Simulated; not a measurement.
**Molecular dynamics of GeH₄O (part 1 of 2)**

- system: GeH₄O
- method: RKS r2SCAN-D4/def2-SVP

It belongs to a series of runs on one base structure; here: dynamics from the last frame of an earlier run. Figures and captions count atoms from 1; the log counts them from 0 in places.

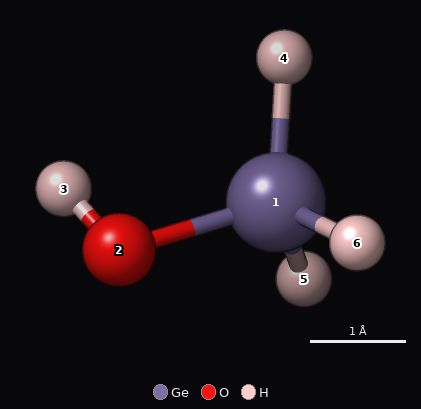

*The structure as given in the input (ball-and-stick view, seen at a tilt; atoms are numbered from 1 in the order of the input). Sticks mark near contacts.*

**Input**
```yaml
crystal:
  periodic: [false, false, false]
  atoms:
    - { symbol: Ge, position_ang: [-0.084306, 0.039089, -0.092073] }
    - { symbol: O, position_ang: [0.352013, -0.19156, 1.629368] }
    - { symbol: H, position_ang: [0.195068, 0.662127, 2.043235] }
    - { symbol: H, position_ang: [0.217107, 1.472073, -0.542834] }
    - { symbol: H, position_ang: [-1.517124, -0.399256, -0.175185] }
    - { symbol: H, position_ang: [0.910864, -0.92874, -0.825588] }
basis:
  gaussian: { orbitals: def2-SVP }
hamiltonian:
  xc: r2scan
  dispersion: d4
md:
  timestep: 0.25
  n_steps: 100
  ensemble: nvt_langevin
  temperature: 300.0
  initial_velocities: maxwell_boltzmann
  seed: 228945
  friction: 0.05
```

Machine: 1 thread of Arm Neoverse V2, 24 GiB of memory available, shared host.

Run as:
```bash
dft run input.yaml --threads 1 --pin off --max-ram 2048MiB --backend cpu --events-out ev --progress --plain --runs-dir out
```

**The program's output**
```
Engine: dft, aarch64-unknown-linux-gnu
Functional definition: r2SCAN
  parameter k0 = 0.174
  parameter k1 = 0.065
  parameter a1 = 4.9479
  exchange = r2scan_x(k0 = k0, k1 = k1, a1 = a1)
  correlation = r2scan_c
726 factors; their error is unknown
mean field evaluation 1: about -58615.9013 eV, gradient 5.2e1 eV
mean field evaluation 2: about -58591.5793 eV, gradient 1.2e2 eV
mean field evaluation 4: about -58620.4737 eV, gradient 4.0e0 eV
mean field evaluation 8: about -58620.4980 eV, gradient 2.2e-2 eV
mean field -58620.45902746 eV, -2154.2621348848 hartree, gradient 5.6e-5 eV, S^2 0.000000; 0 other end points of the search recorded, 0 dependent functions left out
the calculation of the forces begins
reference -58620.45903585 eV, -2154.2621351932 hartree; 22, 22 occupied and 44, 44 virtual orbitals, 726 factors
md step     0: t =     0.00 fs  T =   250.0 K  F+E_penalty+E_count = -58620.47395945 eV  E_kin = 0.193890 eV  (24 SCF iters)
these checks for a lower state are left out or cut short: starts, cluster_reference, orbital_swaps, neighbouring_geometries, increment
726 factors; their error is unknown
mean field evaluation 16: about -58620.4971 eV, gradient 2.8e-1 eV
mean field -58620.46062152 eV, -2154.2621934656 hartree, gradient 3.5e-5 eV, S^2 0.000000; 0 other end points of the search recorded, 0 dependent functions left out
the calculation of the forces begins
reference -58620.46062991 eV, -2154.2621937740 hartree; 22, 22 occupied and 44, 44 virtual orbitals, 726 factors
md step     1: t =     0.25 fs  T =   265.3 K  F+E_penalty+E_count = -58620.47555610 eV  E_kin = 0.205753 eV  (25 SCF iters)
[... from here on the SCF iterations and repeated set-up lines of each step are left out, up to the last step ...]
md step     2: t =     0.50 fs  T =   299.6 K  F+E_penalty+E_count = -58620.47727776 eV  E_kin = 0.232319 eV  (25 SCF iters)
md step     3: t =     0.75 fs  T =   321.3 K  F+E_penalty+E_count = -58620.47921793 eV  E_kin = 0.249152 eV  (26 SCF iters)
md step     4: t =     1.00 fs  T =   285.1 K  F+E_penalty+E_count = -58620.48081607 eV  E_kin = 0.221094 eV  (26 SCF iters)
md step     5: t =     1.25 fs  T =   252.1 K  F+E_penalty+E_count = -58620.48234210 eV  E_kin = 0.195532 eV  (25 SCF iters)
md step     6: t =     1.50 fs  T =   240.3 K  F+E_penalty+E_count = -58620.48444911 eV  E_kin = 0.186369 eV  (25 SCF iters)
md step     7: t =     1.75 fs  T =   242.0 K  F+E_penalty+E_count = -58620.48738325 eV  E_kin = 0.187717 eV  (26 SCF iters)
md step     8: t =     2.00 fs  T =   264.7 K  F+E_penalty+E_count = -58620.49132556 eV  E_kin = 0.205292 eV  (25 SCF iters)
md step     9: t =     2.25 fs  T =   239.9 K  F+E_penalty+E_count = -58620.49525385 eV  E_kin = 0.186084 eV  (25 SCF iters)
md step    10: t =     2.50 fs  T =   270.7 K  F+E_penalty+E_count = -58620.49901061 eV  E_kin = 0.209907 eV  (25 SCF iters)
md step    11: t =     2.75 fs  T =   267.9 K  F+E_penalty+E_count = -58620.50256074 eV  E_kin = 0.207790 eV  (25 SCF iters)
md step    12: t =     3.00 fs  T =   270.1 K  F+E_penalty+E_count = -58620.50550384 eV  E_kin = 0.209461 eV  (25 SCF iters)
md step    13: t =     3.25 fs  T =   215.2 K  F+E_penalty+E_count = -58620.50802731 eV  E_kin = 0.166893 eV  (25 SCF iters)
md step    14: t =     3.50 fs  T =   220.9 K  F+E_penalty+E_count = -58620.51065178 eV  E_kin = 0.171291 eV  (25 SCF iters)
md step    15: t =     3.75 fs  T =   243.4 K  F+E_penalty+E_count = -58620.51253571 eV  E_kin = 0.188789 eV  (25 SCF iters)
md step    16: t =     4.00 fs  T =   253.4 K  F+E_penalty+E_count = -58620.51362588 eV  E_kin = 0.196495 eV  (26 SCF iters)
md step    17: t =     4.25 fs  T =   236.2 K  F+E_penalty+E_count = -58620.51483789 eV  E_kin = 0.183189 eV  (25 SCF iters)
md step    18: t =     4.50 fs  T =   217.3 K  F+E_penalty+E_count = -58620.51582432 eV  E_kin = 0.168532 eV  (25 SCF iters)
md step    19: t =     4.75 fs  T =   227.4 K  F+E_penalty+E_count = -58620.51683309 eV  E_kin = 0.176349 eV  (24 SCF iters)
md step    20: t =     5.00 fs  T =   206.0 K  F+E_penalty+E_count = -58620.51761962 eV  E_kin = 0.159742 eV  (25 SCF iters)
md step    21: t =     5.25 fs  T =   213.2 K  F+E_penalty+E_count = -58620.51781169 eV  E_kin = 0.165331 eV  (25 SCF iters)
md step    22: t =     5.50 fs  T =   206.3 K  F+E_penalty+E_count = -58620.51747383 eV  E_kin = 0.159987 eV  (26 SCF iters)
md step    23: t =     5.75 fs  T =   214.3 K  F+E_penalty+E_count = -58620.51637502 eV  E_kin = 0.166212 eV  (25 SCF iters)
md step    24: t =     6.00 fs  T =   211.9 K  F+E_penalty+E_count = -58620.51436906 eV  E_kin = 0.164328 eV  (25 SCF iters)
md step    25: t =     6.25 fs  T =   218.1 K  F+E_penalty+E_count = -58620.51131668 eV  E_kin = 0.169148 eV  (25 SCF iters)
md step    26: t =     6.50 fs  T =   230.2 K  F+E_penalty+E_count = -58620.50723556 eV  E_kin = 0.178570 eV  (26 SCF iters)
md step    27: t =     6.75 fs  T =   219.9 K  F+E_penalty+E_count = -58620.50227308 eV  E_kin = 0.170579 eV  (25 SCF iters)
md step    28: t =     7.00 fs  T =   220.5 K  F+E_penalty+E_count = -58620.49652371 eV  E_kin = 0.170976 eV  (25 SCF iters)
md step    29: t =     7.25 fs  T =   207.8 K  F+E_penalty+E_count = -58620.49101432 eV  E_kin = 0.161190 eV  (25 SCF iters)
md step    30: t =     7.50 fs  T =   180.8 K  F+E_penalty+E_count = -58620.48638728 eV  E_kin = 0.140254 eV  (26 SCF iters)
md step    31: t =     7.75 fs  T =   185.3 K  F+E_penalty+E_count = -58620.48225079 eV  E_kin = 0.143680 eV  (26 SCF iters)
md step    32: t =     8.00 fs  T =   202.5 K  F+E_penalty+E_count = -58620.47769300 eV  E_kin = 0.157077 eV  (26 SCF iters)
md step    33: t =     8.25 fs  T =   181.2 K  F+E_penalty+E_count = -58620.47334950 eV  E_kin = 0.140558 eV  (22 SCF iters)
md step    34: t =     8.50 fs  T =   172.7 K  F+E_penalty+E_count = -58620.46990979 eV  E_kin = 0.133913 eV  (21 SCF iters)
md step    35: t =     8.75 fs  T =   170.8 K  F+E_penalty+E_count = -58620.46710371 eV  E_kin = 0.132482 eV  (22 SCF iters)
md step    36: t =     9.00 fs  T =   194.0 K  F+E_penalty+E_count = -58620.46514904 eV  E_kin = 0.150484 eV  (21 SCF iters)
md step    37: t =     9.25 fs  T =   190.7 K  F+E_penalty+E_count = -58620.46393477 eV  E_kin = 0.147931 eV  (25 SCF iters)
md step    38: t =     9.50 fs  T =   201.4 K  F+E_penalty+E_count = -58620.46328196 eV  E_kin = 0.156183 eV  (26 SCF iters)
md step    39: t =     9.75 fs  T =   189.6 K  F+E_penalty+E_count = -58620.46287571 eV  E_kin = 0.147037 eV  (24 SCF iters)
md step    40: t =    10.00 fs  T =   197.0 K  F+E_penalty+E_count = -58620.46282849 eV  E_kin = 0.152769 eV  (25 SCF iters)
md step    41: t =    10.25 fs  T =   190.9 K  F+E_penalty+E_count = -58620.46234500 eV  E_kin = 0.148037 eV  (26 SCF iters)
md step    42: t =    10.50 fs  T =   172.7 K  F+E_penalty+E_count = -58620.46101863 eV  E_kin = 0.133970 eV  (26 SCF iters)
md step    43: t =    10.75 fs  T =   189.8 K  F+E_penalty+E_count = -58620.45922995 eV  E_kin = 0.147182 eV  (26 SCF iters)
md step    44: t =    11.00 fs  T =   213.1 K  F+E_penalty+E_count = -58620.45756535 eV  E_kin = 0.165236 eV  (26 SCF iters)
md step    45: t =    11.25 fs  T =   198.9 K  F+E_penalty+E_count = -58620.45610826 eV  E_kin = 0.154261 eV  (26 SCF iters)
md step    46: t =    11.50 fs  T =   217.2 K  F+E_penalty+E_count = -58620.45544019 eV  E_kin = 0.168450 eV  (25 SCF iters)
md step    47: t =    11.75 fs  T =   241.2 K  F+E_penalty+E_count = -58620.45545750 eV  E_kin = 0.187047 eV  (25 SCF iters)
md step    48: t =    12.00 fs  T =   259.2 K  F+E_penalty+E_count = -58620.45515380 eV  E_kin = 0.201025 eV  (25 SCF iters)
md step    49: t =    12.25 fs  T =   303.9 K  F+E_penalty+E_count = -58620.45460468 eV  E_kin = 0.235688 eV  (25 SCF iters)
md step    50: t =    12.50 fs  T =   307.8 K  F+E_penalty+E_count = -58620.45393412 eV  E_kin = 0.238683 eV  (25 SCF iters)
md step    51: t =    12.75 fs  T =   310.4 K  F+E_penalty+E_count = -58620.45440758 eV  E_kin = 0.240706 eV  (25 SCF iters)
md step    52: t =    13.00 fs  T =   313.8 K  F+E_penalty+E_count = -58620.45521885 eV  E_kin = 0.243345 eV  (26 SCF iters)
md step    53: t =    13.25 fs  T =   311.3 K  F+E_penalty+E_count = -58620.45584657 eV  E_kin = 0.241430 eV  (24 SCF iters)
md step    54: t =    13.50 fs  T =   292.5 K  F+E_penalty+E_count = -58620.45628805 eV  E_kin = 0.226847 eV  (25 SCF iters)
md step    55: t =    13.75 fs  T =   305.5 K  F+E_penalty+E_count = -58620.45687183 eV  E_kin = 0.236906 eV  (25 SCF iters)
md step    56: t =    14.00 fs  T =   276.3 K  F+E_penalty+E_count = -58620.45759133 eV  E_kin = 0.214291 eV  (25 SCF iters)
md step    57: t =    14.25 fs  T =   290.1 K  F+E_penalty+E_count = -58620.45721833 eV  E_kin = 0.225027 eV  (25 SCF iters)
md step    58: t =    14.50 fs  T =   266.8 K  F+E_penalty+E_count = -58620.45621563 eV  E_kin = 0.206949 eV  (24 SCF iters)
md step    59: t =    14.75 fs  T =   275.2 K  F+E_penalty+E_count = -58620.45474424 eV  E_kin = 0.213444 eV  (25 SCF iters)
md step    60: t =    15.00 fs  T =   234.2 K  F+E_penalty+E_count = -58620.45309675 eV  E_kin = 0.181647 eV  (25 SCF iters)
md step    61: t =    15.25 fs  T =   270.7 K  F+E_penalty+E_count = -58620.45219069 eV  E_kin = 0.209934 eV  (25 SCF iters)
md step    62: t =    15.50 fs  T =   266.8 K  F+E_penalty+E_count = -58620.45259339 eV  E_kin = 0.206883 eV  (25 SCF iters)
md step    63: t =    15.75 fs  T =   273.3 K  F+E_penalty+E_count = -58620.45423026 eV  E_kin = 0.211930 eV  (25 SCF iters)
md step    64: t =    16.00 fs  T =   276.8 K  F+E_penalty+E_count = -58620.45592510 eV  E_kin = 0.214698 eV  (25 SCF iters)
md step    65: t =    16.25 fs  T =   272.3 K  F+E_penalty+E_count = -58620.45921168 eV  E_kin = 0.211166 eV  (26 SCF iters)
md step    66: t =    16.50 fs  T =   256.4 K  F+E_penalty+E_count = -58620.46419214 eV  E_kin = 0.198872 eV  (25 SCF iters)
md step    67: t =    16.75 fs  T =   229.7 K  F+E_penalty+E_count = -58620.46903110 eV  E_kin = 0.178159 eV  (25 SCF iters)
md step    68: t =    17.00 fs  T =   231.8 K  F+E_penalty+E_count = -58620.47402305 eV  E_kin = 0.179738 eV  (25 SCF iters)
md step    69: t =    17.25 fs  T =   232.6 K  F+E_penalty+E_count = -58620.47974906 eV  E_kin = 0.180416 eV  (25 SCF iters)
md step    70: t =    17.50 fs  T =   256.2 K  F+E_penalty+E_count = -58620.48590527 eV  E_kin = 0.198697 eV  (25 SCF iters)
md step    71: t =    17.75 fs  T =   274.1 K  F+E_penalty+E_count = -58620.49220951 eV  E_kin = 0.212602 eV  (25 SCF iters)
md step    72: t =    18.00 fs  T =   277.0 K  F+E_penalty+E_count = -58620.49881376 eV  E_kin = 0.214798 eV  (25 SCF iters)
md step    73: t =    18.25 fs  T =   275.7 K  F+E_penalty+E_count = -58620.50489823 eV  E_kin = 0.213789 eV  (25 SCF iters)
md step    74: t =    18.50 fs  T =   282.3 K  F+E_penalty+E_count = -58620.50991660 eV  E_kin = 0.218955 eV  (25 SCF iters)
md step    75: t =    18.75 fs  T =   271.1 K  F+E_penalty+E_count = -58620.51344104 eV  E_kin = 0.210218 eV  (25 SCF iters)
md step    76: t =    19.00 fs  T =   241.6 K  F+E_penalty+E_count = -58620.51536140 eV  E_kin = 0.187350 eV  (25 SCF iters)
md step    77: t =    19.25 fs  T =   247.4 K  F+E_penalty+E_count = -58620.51538268 eV  E_kin = 0.191875 eV  (24 SCF iters)
md step    78: t =    19.50 fs  T =   252.2 K  F+E_penalty+E_count = -58620.51362539 eV  E_kin = 0.195598 eV  (24 SCF iters)
md step    79: t =    19.75 fs  T =   277.4 K  F+E_penalty+E_count = -58620.51132257 eV  E_kin = 0.215176 eV  (25 SCF iters)
md step    80: t =    20.00 fs  T =   266.6 K  F+E_penalty+E_count = -58620.50868670 eV  E_kin = 0.206730 eV  (25 SCF iters)
md step    81: t =    20.25 fs  T =   235.0 K  F+E_penalty+E_count = -58620.50563719 eV  E_kin = 0.182270 eV  (25 SCF iters)
md step    82: t =    20.50 fs  T =   212.9 K  F+E_penalty+E_count = -58620.50207855 eV  E_kin = 0.165133 eV  (26 SCF iters)
md step    83: t =    20.75 fs  T =   202.4 K  F+E_penalty+E_count = -58620.49738296 eV  E_kin = 0.156953 eV  (25 SCF iters)
md step    84: t =    21.00 fs  T =   175.2 K  F+E_penalty+E_count = -58620.49241756 eV  E_kin = 0.135898 eV  (26 SCF iters)
md step    85: t =    21.25 fs  T =   181.0 K  F+E_penalty+E_count = -58620.48790139 eV  E_kin = 0.140413 eV  (25 SCF iters)
md step    86: t =    21.50 fs  T =   193.2 K  F+E_penalty+E_count = -58620.48407280 eV  E_kin = 0.149827 eV  (25 SCF iters)
md step    87: t =    21.75 fs  T =   167.6 K  F+E_penalty+E_count = -58620.48351091 eV  E_kin = 0.129993 eV  (26 SCF iters)
md step    88: t =    22.00 fs  T =   142.0 K  F+E_penalty+E_count = -58620.48709689 eV  E_kin = 0.110100 eV  (22 SCF iters)
md step    89: t =    22.25 fs  T =   150.4 K  F+E_penalty+E_count = -58620.49381723 eV  E_kin = 0.116639 eV  (25 SCF iters)
md step    90: t =    22.50 fs  T =   164.5 K  F+E_penalty+E_count = -58620.50307191 eV  E_kin = 0.127549 eV  (25 SCF iters)
md step    91: t =    22.75 fs  T =   184.1 K  F+E_penalty+E_count = -58620.51361628 eV  E_kin = 0.142781 eV  (26 SCF iters)
md step    92: t =    23.00 fs  T =   204.1 K  F+E_penalty+E_count = -58620.52391633 eV  E_kin = 0.158309 eV  (25 SCF iters)
md step    93: t =    23.25 fs  T =   216.3 K  F+E_penalty+E_count = -58620.53271142 eV  E_kin = 0.167722 eV  (25 SCF iters)
md step    94: t =    23.50 fs  T =   230.4 K  F+E_penalty+E_count = -58620.53928928 eV  E_kin = 0.178669 eV  (25 SCF iters)
md step    95: t =    23.75 fs  T =   212.8 K  F+E_penalty+E_count = -58620.54276365 eV  E_kin = 0.165015 eV  (25 SCF iters)
md step    96: t =    24.00 fs  T =   190.5 K  F+E_penalty+E_count = -58620.54313103 eV  E_kin = 0.147775 eV  (26 SCF iters)
md step    97: t =    24.25 fs  T =   178.4 K  F+E_penalty+E_count = -58620.54063535 eV  E_kin = 0.138397 eV  (25 SCF iters)
md step    98: t =    24.50 fs  T =   181.4 K  F+E_penalty+E_count = -58620.53567031 eV  E_kin = 0.140676 eV  (25 SCF iters)
md step    99: t =    24.75 fs  T =   149.1 K  F+E_penalty+E_count = -58620.52961984 eV  E_kin = 0.115662 eV  (25 SCF iters)
these checks for a lower state are left out or cut short: starts, cluster_reference, orbital_swaps, neighbouring_geometries, increment
726 factors; their error is unknown
mean field -58620.50778952 eV, -2154.2639268575 hartree, gradient 7.0e-5 eV, S^2 0.000000; 0 other end points of the search recorded, 0 dependent functions left out
the calculation of the forces begins
reference -58620.50779796 eV, -2154.2639271676 hartree; 22, 22 occupied and 44, 44 virtual orbitals, 726 factors
726 factors; their error is unknown
mean field evaluation 608: about -58591.6542 eV, gradient 1.2e2 eV
mean field -58620.50778952 eV, -2154.2639268575 hartree, gradient 7.0e-5 eV, S^2 0.000000; 1 other end points of the search recorded, 0 dependent functions left out
the calculation of the forces begins
reference -58620.50779796 eV, -2154.2639271676 hartree; 22, 22 occupied and 44, 44 virtual orbitals, 726 factors
md step   100: t =    25.00 fs  T =   176.2 K  F+E_penalty+E_count = -58620.52272806 eV  E_kin = 0.136649 eV  (24 SCF iters)
```

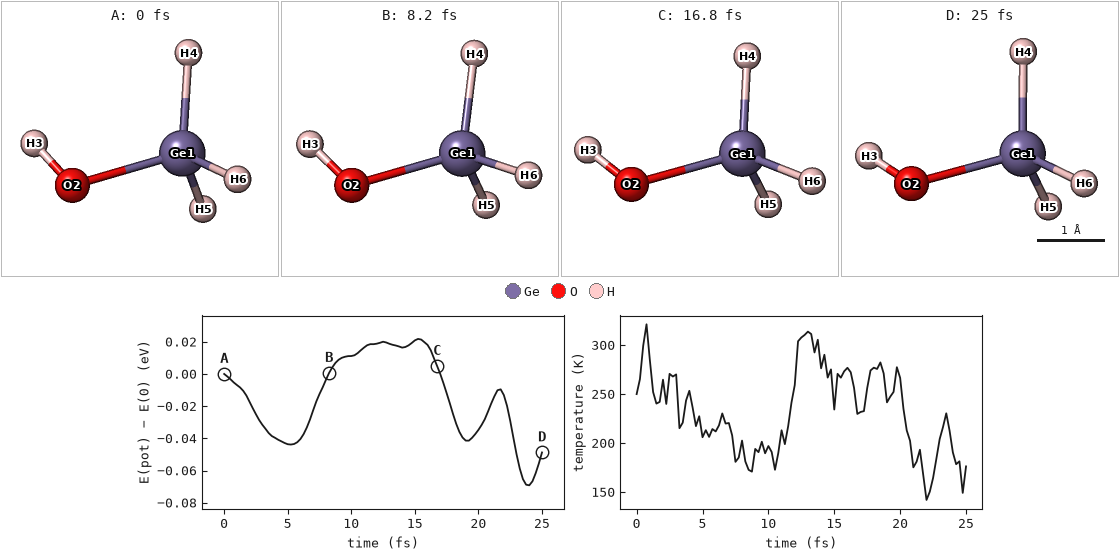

*Frames of the molecular dynamics (ball-and-stick, seen at a tilt) above the curves, on which the letters mark them.*

The trajectory kept here has 101 frames over 25 fs. The temperature starts at 250 K, ranges from 142 to 321 K and averages 238 K over the second half. The potential energy ends 0.049 eV below its first value. After an unweighted best fit of the last frame on the first, the root-mean-square displacement is 0.10 Å.

```
Total energy: -58620.52273650 eV, -2154.2644761489 hartree
Atom 0 at    -0.055614    -0.002986    -0.099562 Å, force     0.250663     0.076675     0.489478 eV/Å
Atom 1 at     0.441537    -0.184221     1.621491 Å, force     0.313328    -1.461696    -1.176283 eV/Å
Atom 2 at     0.264012     0.587514     2.123609 Å, force    -0.321955     1.316618     0.805030 eV/Å
Atom 3 at     0.463698     1.378210    -0.568727 Å, force    -0.203550    -0.141510    -0.111528 eV/Å
Atom 4 at    -1.570705    -0.187282    -0.188047 Å, force    -0.218783     0.208759    -0.086837 eV/Å
Atom 5 at     0.578163    -1.152117    -0.883790 Å, force     0.180296     0.001155     0.080141 eV/Å
Dipole moment:    -0.125533     0.279825    -0.100749 e Å
```

Run time: the r2SCAN-D4/def2-SVP dynamics run behind this (6 atoms in its input) took 4 min (wall time) on one thread of Arm Neoverse V2. The machine was shared, so the time is rough. The program was a development build.
